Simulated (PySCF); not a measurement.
**BrGeH₅OSi: core binding energies at several levels of theory**

How much do the core binding energies of BrGeH₅OSi (`[SiH3][O][GeH2][Br]`) depend on the level of theory, and what does each level cost?

Computed with PySCF 2.14.0, with density-fitted response routines of our own, on a single molecule in the gas phase. Atoms are numbered from 0 throughout.

## Step 1: The molecule as given

9 atoms, charge 0, multiplicity 1; geometry from: GFN2-xTB. The atoms were then displaced at random by about 0.01 Å, so the start is not that level's minimum.

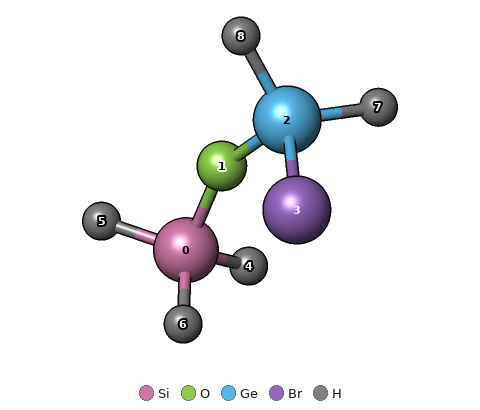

As it starts; silicon pink, oxygen green, germanium blue, bromine purple, hydrogen grey, atoms numbered.

## Step 2: Geometry optimisation at PBE0-D3(BJ)/def2-SVP

Job settings and geometry (Å):

```
{"job": {"xc": "PBE0", "basis": "def2-SVP", "d3": "d3bj", "grid": 1, "shake": 0.01, "kind": "geom"}, "charge": 0, "multiplicity": 1}
Si    -1.610480    -0.158580    -0.197350
O     -0.165030     0.123260     0.466170
Ge     1.525220     0.270860     0.343020
Br     2.300330    -1.256890    -1.145440
H     -2.064780     1.145110    -0.761470
H     -2.412840    -0.580920     0.943060
H     -1.484910    -1.147300    -1.247410
H      1.901550     1.653180    -0.172730
H      2.068750    -0.065870     1.738430
```

On the command line:

```console
$ OMP_NUM_THREADS=1 python probes_run.py task.json out
```

This one command runs all jobs of the session in turn.

The program printed:

```text
step   0  E = -5017.48010401  max force = 0.026215
step   1  E = -5017.48652019  max force = 0.013197
step   2  E = -5017.48703960  max force = 0.003374
step   3  E = -5017.48715103  max force = 0.002589
step   4  E = -5017.48726141  max force = 0.004991
step   5  E = -5017.48735541  max force = 0.006034
step   6  E = -5017.48740346  max force = 0.003068
step   7  E = -5017.48741854  max force = 0.000985
step   8  E = -5017.48741424  max force = 0.001644
step   9  E = -5017.48742353  max force = 0.001110
step  10  E = -5017.48742824  max force = 0.000192
optimisation converged
```

It took 2.3 min on 1 thread of Arm Neoverse N1, shared host; peak memory 0.51 GiB.

Step by step:

```tsv
step	energy from step 0 (eV)	largest force component (eV/Å)
0	0.0000	1.3480
1	-0.1746	0.6786
2	-0.1887	0.1735
3	-0.1918	0.1331
4	-0.1948	0.2566
5	-0.1973	0.3103
6	-0.1986	0.1578
7	-0.1990	0.0507
8	-0.1989	0.0845
9	-0.1992	0.0571
10	-0.1993	0.0099
```

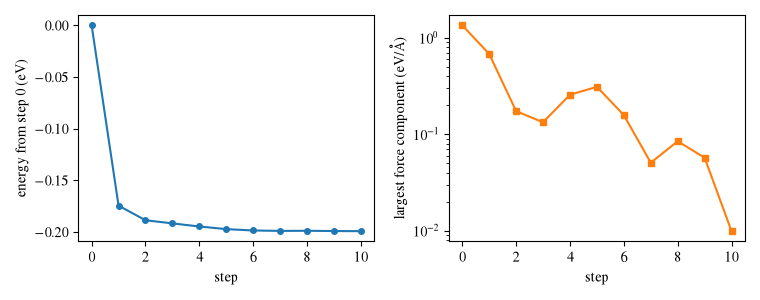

Energy and largest force along the relaxation.

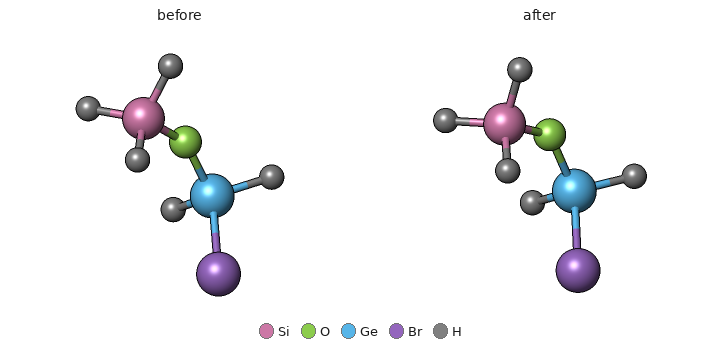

The geometry before (left) and after (right).

Distances of close pairs at the start and the end, largest changes first:

```tsv
bond	before (Å)	after (Å)	change (Å)
O1–Ge2	1.701	1.760	+0.058
Si0–O1	1.615	1.666	+0.051
Si0–H6	1.448	1.493	+0.045
Ge2–Br3	2.269	2.305	+0.035
Si0–H5	1.457	1.490	+0.033
Ge2–H7	1.523	1.534	+0.011
Ge2–H8	1.535	1.530	-0.005
Si0–H4	1.491	1.495	+0.004
```

The next job starts from the end point, and lists it.

```tsv
at the end point	value
point group (found at 0.08 Å tolerance)	C1
rotational constants (GHz, main isotopes)	2.978, 1.193, 0.874
dipole moment (D)	1.24
```

## Step 3: Core holes by ΔSCF: SCAN, X2C

Job settings and geometry (Å):

```
{"job": {"kind": "xps"}, "charge": 0, "multiplicity": 1}
Si    -1.547599    -0.227029    -0.276659
O     -0.236466     0.166733     0.672390
Ge     1.501028     0.379426     0.494021
Br     2.257219    -1.140969    -1.064548
H     -2.010325     0.970969    -1.041870
H     -2.637768    -0.685768     0.629176
H     -1.200748    -1.311972    -1.242098
H      1.794646     1.783857    -0.048692
H      2.139108     0.048074     1.844466
```

Method: delta-SCF UKS SCAN, pcX-2 on the ionised atom, pcseg-1 elsewhere, spin-free X2C.

The program printed:

```text
ground state, core basis on atom 0 (Si), 153 functions
  cycle   1  E = -5060.94927877  |g| = 7.55e-01
  cycle   2  E = -5060.38769944  |g| = 1.79e+00
  cycle   3  E = -5061.05418324  |g| = 1.83e-01
  cycle   4  E = -5061.06165925  |g| = 8.79e-02
  cycle   5  E = -5061.06425025  |g| = 1.74e-02
  cycle   6  E = -5061.06435535  |g| = 2.87e-03
  cycle   7  E = -5061.06435565  |g| = 7.14e-04
  cycle   8  E = -5061.06435271  |g| = 1.30e-04
  E(ground) = -5061.33454579 Eh
hole in Si 1s of atom 0
  cycle   1  E = -4992.11640128  |g| = 4.35e+00
  cycle   2  E = -4990.70145281  |g| = 2.42e+00
  cycle   3  E = -4989.03406317  |g| = 2.15e+00
  cycle   4  E = -4992.92172274  |g| = 7.12e-01
  cycle   5  E = -4993.06054751  |g| = 5.13e-01
  cycle   6  E = -4993.15634780  |g| = 1.23e-01
  cycle   7  E = -4993.16421841  |g| = 4.82e-02
  cycle   8  E = -4993.16566528  |g| = 1.22e-02
  cycle   9  E = -4993.16575424  |g| = 3.12e-03
  cycle  10  E = -4993.16576761  |g| = 6.13e-04
  cycle  11  E = -4993.16576681  |g| = 1.59e-04
  E(ion) = -4993.44385028 Eh   <S^2> = 0.7522   hole on atom = 1.000   binding energy = 1847.400 eV
hole in Si 2p of atom 0
  cycle   1  E = -5056.77695997  |g| = 1.23e+00
  cycle   2  E = -5055.22372778  |g| = 1.51e+00
  cycle   3  E = -5056.74272813  |g| = 7.13e-01
  cycle   4  E = -5057.04982178  |g| = 2.84e-01
  cycle   5  E = -5057.07791702  |g| = 1.97e-01
  cycle   6  E = -5057.09399831  |g| = 1.99e-02
  cycle   7  E = -5057.09419369  |g| = 7.01e-03
  cycle   8  E = -5057.09422350  |g| = 2.71e-03
  cycle   9  E = -5057.09422702  |g| = 7.72e-04
  cycle  10  E = -5057.09423070  |g| = 1.79e-04
  E(ion) = -5057.37529185 Eh   <S^2> = 0.7514   hole on atom = 1.003   binding energy = 107.737 eV
  2p3/2 = 107.489 eV   2p1/2 = 108.114 eV
ground state, core basis on atom 1 (O), 142 functions
  cycle   1  E = -5060.99897095  |g| = 1.14e-01
  cycle   2  E = -5060.99527430  |g| = 1.57e-01
  cycle   3  E = -5060.99942305  |g| = 5.48e-02
  cycle   4  E = -5060.99994929  |g| = 5.48e-03
  cycle   5  E = -5060.99995851  |g| = 8.05e-04
  cycle   6  E = -5060.99995771  |g| = 2.58e-04
  E(ground) = -5061.30862531 Eh
hole in O 1s of atom 1
  cycle   1  E = -5040.39146224  |g| = 2.24e+00
  cycle   2  E = -5039.61526066  |g| = 2.34e+00
  cycle   3  E = -5041.10908683  |g| = 5.11e-01
  cycle   4  E = -5041.14153236  |g| = 3.71e-01
  cycle   5  E = -5041.23692115  |g| = 7.31e-02
  cycle   6  E = -5041.24005991  |g| = 1.38e-02
  cycle   7  E = -5041.24018118  |g| = 3.17e-03
  cycle   8  E = -5041.24018641  |g| = 8.55e-04
  cycle   9  E = -5041.24018811  |g| = 2.18e-04
  E(ion) = -5041.54798219 Eh   <S^2> = 0.7628   hole on atom = 1.000   binding energy = 537.714 eV
```

Run time: 25 s. Hardware: 1 thread of Arm Neoverse N1, shared host; peak memory 0.46 GiB.

Binding energies by hole, beside the orbital energy of the ground state; the difference holds orbital relaxation and, for a density functional, its self-interaction error:

```tsv
hole	stands for	environment	ΔSCF (eV; 2p as the shell's mean)	−ε (eV)	⟨S²⟩
Si1s on Si0	Si0	silicon bonded to O, 3 H	1847.40	1794.0	0.752
Si2p on Si0	Si0	silicon bonded to O, 3 H	107.70	96.7	0.751
O1s on O1	O1	oxygen bonded to Ge, Si	537.71	516.8	0.763
```

With the spin-orbit splitting: Si0 2p3/2 107.49, 2p1/2 108.11 eV. The table gives each 2p level as the mean over the whole 2p shell (two parts 2p3/2, one part 2p1/2), which differs a little from the single hole in the log.

## Step 4: Core holes by ΔSCF: B3LYP, X2C

Settings changed since step 3:

```diff
@@ -1,2 +1,2 @@
-{"job": {"kind": "xps"}, "charge": 0, "multiplicity": 1}
+{"job": {"kind": "xps", "xc": "B3LYP"}, "charge": 0, "multiplicity": 1}
 Si    -1.547599    -0.227029    -0.276659
```

Level: delta-SCF UKS B3LYP, pcX-2 on the ionised atom, pcseg-1 elsewhere, spin-free X2C.

The program printed:

```text
ground state, core basis on atom 0 (Si), 153 functions
  cycle   1  E = -5061.10393554  |g| = 7.83e-01
  cycle   2  E = -5060.69845942  |g| = 1.61e+00
  cycle   3  E = -5061.22178764  |g| = 1.47e-01
  cycle   4  E = -5061.22697557  |g| = 6.23e-02
  cycle   5  E = -5061.22819462  |g| = 9.92e-03
  cycle   6  E = -5061.22822334  |g| = 1.66e-03
  cycle   7  E = -5061.22822903  |g| = 2.78e-04
  E(ground) = -5061.23597915 Eh
hole in Si 1s of atom 0
  cycle   1  E = -4992.31851987  |g| = 4.39e+00
  cycle   2  E = -4991.32484118  |g| = 2.35e+00
  cycle   3  E = -4991.88122982  |g| = 1.55e+00
  cycle   4  E = -4993.21397119  |g| = 6.51e-01
  cycle   5  E = -4993.33558112  |g| = 3.65e-01
  cycle   6  E = -4993.38542631  |g| = 3.76e-02
  cycle   7  E = -4993.38603382  |g| = 1.73e-02
  cycle   8  E = -4993.38621244  |g| = 4.21e-03
  cycle   9  E = -4993.38622383  |g| = 5.21e-04
  cycle  10  E = -4993.38622188  |g| = 1.61e-04
  E(ion) = -4993.39389175 Eh   <S^2> = 0.7517   hole on atom = 1.000   binding energy = 1846.077 eV
hole in Si 2p of atom 0
  cycle   1  E = -5056.94953990  |g| = 1.22e+00
  cycle   2  E = -5056.86172313  |g| = 1.04e+00
  cycle   3  E = -5057.24168861  |g| = 2.10e-01
  cycle   4  E = -5057.26714881  |g| = 7.88e-02
  cycle   5  E = -5057.26901077  |g| = 4.85e-02
  cycle   6  E = -5057.26992660  |g| = 1.15e-02
  cycle   7  E = -5057.26998835  |g| = 2.88e-03
  cycle   8  E = -5057.26999309  |g| = 5.16e-04
  cycle   9  E = -5057.26999234  |g| = 1.37e-04
  E(ion) = -5057.27765848 Eh   <S^2> = 0.7518   hole on atom = 1.002   binding energy = 107.711 eV
  2p3/2 = 107.467 eV   2p1/2 = 108.087 eV
ground state, core basis on atom 1 (O), 142 functions
  cycle   1  E = -5061.18868625  |g| = 7.58e-02
  cycle   2  E = -5061.18786068  |g| = 8.08e-02
  cycle   3  E = -5061.18883234  |g| = 3.79e-02
  cycle   4  E = -5061.18907724  |g| = 3.54e-03
  cycle   5  E = -5061.18907827  |g| = 5.52e-04
  cycle   6  E = -5061.18907913  |g| = 1.23e-04
  E(ground) = -5061.19657577 Eh
hole in O 1s of atom 1
  cycle   1  E = -5040.59706974  |g| = 2.25e+00
  cycle   2  E = -5040.06526515  |g| = 2.26e+00
  cycle   3  E = -5041.37952958  |g| = 3.73e-01
  cycle   4  E = -5041.40993596  |g| = 2.09e-01
  cycle   5  E = -5041.43877130  |g| = 3.82e-02
  cycle   6  E = -5041.43957102  |g| = 4.82e-03
  cycle   7  E = -5041.43958479  |g| = 1.26e-03
  cycle   8  E = -5041.43958493  |g| = 2.91e-04
  E(ion) = -5041.44686573 Eh   <S^2> = 0.7573   hole on atom = 1.000   binding energy = 537.417 eV
```

Run time: 48 s. Hardware: 1 thread of Arm Neoverse N1, shared host; peak memory 0.58 GiB.

Binding energies by hole, beside the orbital energy of the ground state; the difference holds orbital relaxation and, for a density functional, its self-interaction error:

```tsv
hole	stands for	environment	ΔSCF (eV; 2p as the shell's mean)	−ε (eV)	⟨S²⟩
Si1s on Si0	Si0	silicon bonded to O, 3 H	1846.08	1803.5	0.752
Si2p on Si0	Si0	silicon bonded to O, 3 H	107.67	99.3	0.752
O1s on O1	O1	oxygen bonded to Ge, Si	537.42	520.9	0.757
```

With the spin-orbit splitting: Si0 2p3/2 107.47, 2p1/2 108.09 eV. The table gives each 2p level as the mean over the whole 2p shell (two parts 2p3/2, one part 2p1/2), which differs a little from the single hole in the log.

## Step 5: X-ray photoelectron lines: PBE0, X2C

Settings changed since step 4:

```diff
@@ -1,2 +1,2 @@
-{"job": {"kind": "xps", "xc": "B3LYP"}, "charge": 0, "multiplicity": 1}
+{"job": {"kind": "xps", "xc": "PBE0"}, "charge": 0, "multiplicity": 1}
 Si    -1.547599    -0.227029    -0.276659
```

With the program's defaults for keys left out, this is: delta-SCF UKS PBE0, pcX-2 on the ionised atom, pcseg-1 elsewhere, spin-free X2C.

The program printed:

```text
ground state, core basis on atom 0 (Si), 153 functions
  cycle   1  E = -5060.24120321  |g| = 7.14e-01
  cycle   2  E = -5059.98645055  |g| = 1.33e+00
  cycle   3  E = -5060.34229143  |g| = 1.17e-01
  cycle   4  E = -5060.34562090  |g| = 4.44e-02
  cycle   5  E = -5060.34623884  |g| = 6.81e-03
  cycle   6  E = -5060.34625241  |g| = 1.00e-03
  cycle   7  E = -5060.34625411  |g| = 1.97e-04
  E(ground) = -5060.35245940 Eh
hole in Si 1s of atom 0
  cycle   1  E = -4991.46835782  |g| = 4.38e+00
  cycle   2  E = -4991.76451046  |g| = 1.93e+00
  cycle   3  E = -4992.36215878  |g| = 5.56e-01
  cycle   4  E = -4992.52375439  |g| = 1.58e-01
  cycle   5  E = -4992.53369609  |g| = 8.19e-02
  cycle   6  E = -4992.53625360  |g| = 1.54e-02
  cycle   7  E = -4992.53634408  |g| = 5.50e-03
  cycle   8  E = -4992.53636365  |g| = 1.05e-03
  cycle   9  E = -4992.53636446  |g| = 1.65e-04
  E(ion) = -4992.54247678 Eh   <S^2> = 0.7518   hole on atom = 1.000   binding energy = 1845.204 eV
hole in Si 2p of atom 0
  cycle   1  E = -5056.08107698  |g| = 1.22e+00
  cycle   2  E = -5056.13288618  |g| = 8.92e-01
  cycle   3  E = -5056.38639313  |g| = 1.67e-01
  cycle   4  E = -5056.39767773  |g| = 9.18e-02
  cycle   5  E = -5056.40030879  |g| = 3.70e-02
  cycle   6  E = -5056.40091470  |g| = 5.44e-03
  cycle   7  E = -5056.40093127  |g| = 1.46e-03
  cycle   8  E = -5056.40093334  |g| = 3.97e-04
  E(ion) = -5056.40703924 Eh   <S^2> = 0.7522   hole on atom = 1.002   binding energy = 107.360 eV
  2p3/2 = 107.116 eV   2p1/2 = 107.734 eV
ground state, core basis on atom 1 (O), 142 functions
  cycle   1  E = -5060.30800859  |g| = 9.57e-02
  cycle   2  E = -5060.30745066  |g| = 6.88e-02
  cycle   3  E = -5060.30781967  |g| = 5.41e-02
  cycle   4  E = -5060.30833382  |g| = 2.76e-03
  cycle   5  E = -5060.30833680  |g| = 4.83e-04
  E(ground) = -5060.31431029 Eh
hole in O 1s of atom 1
  cycle   1  E = -5039.72927362  |g| = 2.25e+00
  cycle   2  E = -5039.35641126  |g| = 2.14e+00
  cycle   3  E = -5040.52989854  |g| = 3.35e-01
  cycle   4  E = -5040.55952815  |g| = 1.56e-01
  cycle   5  E = -5040.57517828  |g| = 3.14e-02
  cycle   6  E = -5040.57571549  |g| = 3.49e-03
  cycle   7  E = -5040.57572235  |g| = 1.11e-03
  cycle   8  E = -5040.57572274  |g| = 3.03e-04
  E(ion) = -5040.58149610 Eh   <S^2> = 0.7587   hole on atom = 1.000   binding energy = 536.957 eV
```

Wall time 45 s (1 thread of Arm Neoverse N1, shared host); peak memory 0.58 GiB.

The holes in one table. −ε is the ground-state orbital energy:

```tsv
hole	stands for	environment	ΔSCF (eV; 2p as the shell's mean)	−ε (eV)	⟨S²⟩
Si1s on Si0	Si0	silicon bonded to O, 3 H	1845.20	1807.2	0.752
Si2p on Si0	Si0	silicon bonded to O, 3 H	107.32	100.0	0.752
O1s on O1	O1	oxygen bonded to Ge, Si	536.96	523.2	0.759
```

With the spin-orbit splitting: Si0 2p3/2 107.12, 2p1/2 107.73 eV. The table gives each 2p level as the mean over the whole 2p shell (two parts 2p3/2, one part 2p1/2), which differs a little from the single hole in the log.

## Step 6: Core holes by ΔSCF: PBE, X2C

Settings changed since step 5:

```diff
@@ -1,2 +1,2 @@
-{"job": {"kind": "xps", "xc": "PBE0"}, "charge": 0, "multiplicity": 1}
+{"job": {"kind": "xps", "xc": "PBE"}, "charge": 0, "multiplicity": 1}
 Si    -1.547599    -0.227029    -0.276659
```

Level: delta-SCF UKS PBE, pcX-2 on the ionised atom, pcseg-1 elsewhere, spin-free X2C.

The program printed:

```text
ground state, core basis on atom 0 (Si), 153 functions
  cycle   1  E = -5060.05296731  |g| = 8.25e-01
  cycle   2  E = -5059.01485312  |g| = 2.31e+00
  cycle   3  E = -5060.17121412  |g| = 2.45e-01
  cycle   4  E = -5060.18421613  |g| = 1.42e-01
  cycle   5  E = -5060.19072722  |g| = 2.86e-02
  cycle   6  E = -5060.19099212  |g| = 5.83e-03
  cycle   7  E = -5060.19099816  |g| = 1.13e-03
  cycle   8  E = -5060.19099623  |g| = 2.25e-04
  E(ground) = -5060.19957445 Eh
hole in Si 1s of atom 0
  cycle   1  E = -4991.34638693  |g| = 4.41e+00
  cycle   2  E = -4989.37183618  |g| = 2.75e+00
  cycle   3  E = -4986.83006902  |g| = 2.63e+00
  cycle   4  E = -4992.06530401  |g| = 8.61e-01
  cycle   5  E = -4992.16808606  |g| = 7.98e-01
  cycle   6  E = -4992.40224185  |g| = 1.87e-01
  cycle   7  E = -4992.42132855  |g| = 7.31e-02
  cycle   8  E = -4992.42456294  |g| = 1.85e-02
  cycle   9  E = -4992.42480973  |g| = 3.50e-03
  cycle  10  E = -4992.42481865  |g| = 6.64e-04
  cycle  11  E = -4992.42481860  |g| = 1.54e-04
  E(ion) = -4992.43327469 Eh   <S^2> = 0.7514   hole on atom = 1.000   binding energy = 1844.015 eV
hole in Si 2p of atom 0
  cycle   1  E = -5055.93454064  |g| = 1.23e+00
  cycle   2  E = -5054.14655536  |g| = 1.67e+00
  cycle   3  E = -5055.85897487  |g| = 7.67e-01
  cycle   4  E = -5056.20579126  |g| = 3.22e-01
  cycle   5  E = -5056.23631611  |g| = 2.36e-01
  cycle   6  E = -5056.25802198  |g| = 2.66e-02
  cycle   7  E = -5056.25837566  |g| = 1.06e-02
  cycle   8  E = -5056.25844930  |g| = 4.93e-03
  cycle   9  E = -5056.25846395  |g| = 4.91e-04
  E(ion) = -5056.26691294 Eh   <S^2> = 0.7515   hole on atom = 1.002   binding energy = 107.013 eV
  2p3/2 = 106.756 eV   2p1/2 = 107.382 eV
ground state, core basis on atom 1 (O), 142 functions
  cycle   1  E = -5060.15108555  |g| = 1.21e-01
  cycle   2  E = -5060.14844120  |g| = 1.29e-01
  cycle   3  E = -5060.14994760  |g| = 9.72e-02
  cycle   4  E = -5060.15165633  |g| = 7.73e-03
  cycle   5  E = -5060.15167533  |g| = 1.07e-03
  cycle   6  E = -5060.15167227  |g| = 3.99e-04
  E(ground) = -5060.15994803 Eh
hole in O 1s of atom 1
  cycle   1  E = -5039.58093326  |g| = 2.26e+00
  cycle   2  E = -5038.29469849  |g| = 2.64e+00
  cycle   3  E = -5040.23066297  |g| = 5.90e-01
  cycle   4  E = -5040.22394987  |g| = 5.37e-01
  cycle   5  E = -5040.42356184  |g| = 1.02e-01
  cycle   6  E = -5040.42891215  |g| = 2.53e-02
  cycle   7  E = -5040.42931568  |g| = 4.56e-03
  cycle   8  E = -5040.42933205  |g| = 8.04e-04
  cycle   9  E = -5040.42933093  |g| = 9.76e-05
  E(ion) = -5040.43733767 Eh   <S^2> = 0.7570   hole on atom = 1.000   binding energy = 536.680 eV
```

It took 18 s on 1 thread of Arm Neoverse N1, shared host; peak memory 0.48 GiB.

The holes in one table. −ε is the ground-state orbital energy:

```tsv
hole	stands for	environment	ΔSCF (eV; 2p as the shell's mean)	−ε (eV)	⟨S²⟩
Si1s on Si0	Si0	silicon bonded to O, 3 H	1844.01	1784.0	0.751
Si2p on Si0	Si0	silicon bonded to O, 3 H	106.97	94.5	0.751
O1s on O1	O1	oxygen bonded to Ge, Si	536.68	510.7	0.757
```

With the spin-orbit splitting: Si0 2p3/2 106.76, 2p1/2 107.38 eV. The table gives each 2p level as the mean over the whole 2p shell (two parts 2p3/2, one part 2p1/2), which differs a little from the single hole in the log.

## Step 7: Core-electron binding energies: HF, X2C

Settings changed since step 6:

```diff
@@ -1,2 +1,2 @@
-{"job": {"kind": "xps", "xc": "PBE"}, "charge": 0, "multiplicity": 1}
+{"job": {"kind": "xps", "xc": "HF"}, "charge": 0, "multiplicity": 1}
 Si    -1.547599    -0.227029    -0.276659
```

Level: delta-SCF UKS HF, pcX-2 on the ionised atom, pcseg-1 elsewhere, spin-free X2C.

The program printed:

```text
ground state, core basis on atom 0 (Si), 153 functions
  cycle   1  E = -5056.57374289  |g| = 5.74e-01
  cycle   2  E = -5056.63646898  |g| = 3.66e-01
  cycle   3  E = -5056.66307230  |g| = 6.01e-02
  cycle   4  E = -5056.66418729  |g| = 1.67e-02
  cycle   5  E = -5056.66429285  |g| = 2.71e-03
  cycle   6  E = -5056.66429806  |g| = 8.03e-04
  cycle   7  E = -5056.66429862  |g| = 2.70e-04
  E(ground) = -5056.66429862 Eh
hole in Si 1s of atom 0
  cycle   1  E = -4987.69872262  |g| = 4.31e+00
  cycle   2  E = -4988.64590615  |g| = 9.89e-01
  cycle   3  E = -4988.73387137  |g| = 9.02e-02
  cycle   4  E = -4988.73564954  |g| = 3.84e-02
  cycle   5  E = -4988.73620790  |g| = 7.86e-03
  cycle   6  E = -4988.73625253  |g| = 2.93e-03
  cycle   7  E = -4988.73626719  |g| = 1.51e-03
  cycle   8  E = -4988.73627342  |g| = 5.45e-04
  cycle   9  E = -4988.73627423  |g| = 2.09e-04
  E(ion) = -4988.73627423 Eh   <S^2> = 0.7544   hole on atom = 1.000   binding energy = 1848.416 eV
hole in Si 2p of atom 0
  cycle   1  E = -5052.41428827  |g| = 1.20e+00
  cycle   2  E = -5052.69973633  |g| = 3.78e-01
  cycle   3  E = -5052.72323196  |g| = 3.60e-02
  cycle   4  E = -5052.72367927  |g| = 2.03e-02
  cycle   5  E = -5052.72387213  |g| = 6.59e-03
  cycle   6  E = -5052.72392248  |g| = 3.25e-03
  cycle   7  E = -5052.72394391  |g| = 1.31e-03
  cycle   8  E = -5052.72394792  |g| = 4.22e-04
  E(ion) = -5052.72394792 Eh   <S^2> = 0.7569   hole on atom = 1.002   binding energy = 107.222 eV
  2p3/2 = 107.014 eV   2p1/2 = 107.608 eV
ground state, core basis on atom 1 (O), 142 functions
  cycle   1  E = -5056.62786136  |g| = 4.11e-02
  cycle   2  E = -5056.62804095  |g| = 1.35e-02
  cycle   3  E = -5056.62806706  |g| = 7.05e-03
  cycle   4  E = -5056.62807546  |g| = 6.00e-04
  cycle   5  E = -5056.62807566  |g| = 2.25e-04
  E(ground) = -5056.62807566 Eh
hole in O 1s of atom 1
  cycle   1  E = -5036.05555475  |g| = 2.21e+00
  cycle   2  E = -5036.57434453  |g| = 1.21e+00
  cycle   3  E = -5036.89124572  |g| = 1.01e-01
  cycle   4  E = -5036.89421135  |g| = 1.97e-02
  cycle   5  E = -5036.89456991  |g| = 9.23e-03
  cycle   6  E = -5036.89466867  |g| = 2.71e-03
  cycle   7  E = -5036.89467691  |g| = 8.03e-04
  cycle   8  E = -5036.89467768  |g| = 2.73e-04
  E(ion) = -5036.89467768 Eh   <S^2> = 0.7692   hole on atom = 1.000   binding energy = 536.973 eV
```

Run time: 32 s. Hardware: 1 thread of Arm Neoverse N1, shared host; peak memory 0.56 GiB.

The holes in one table. −ε is the ground-state orbital energy:

```tsv
hole	stands for	environment	ΔSCF (eV; 2p as the shell's mean)	−ε (eV)	⟨S²⟩
Si1s on Si0	Si0	silicon bonded to O, 3 H	1848.42	1876.6	0.754
Si2p on Si0	Si0	silicon bonded to O, 3 H	107.21	115.6	0.757
O1s on O1	O1	oxygen bonded to Ge, Si	536.97	559.8	0.769
```

With the spin-orbit splitting: Si0 2p3/2 107.01, 2p1/2 107.61 eV. The table gives each 2p level as the mean over the whole 2p shell (two parts 2p3/2, one part 2p1/2), which differs a little from the single hole in the log.

[end of part 1 of 2]
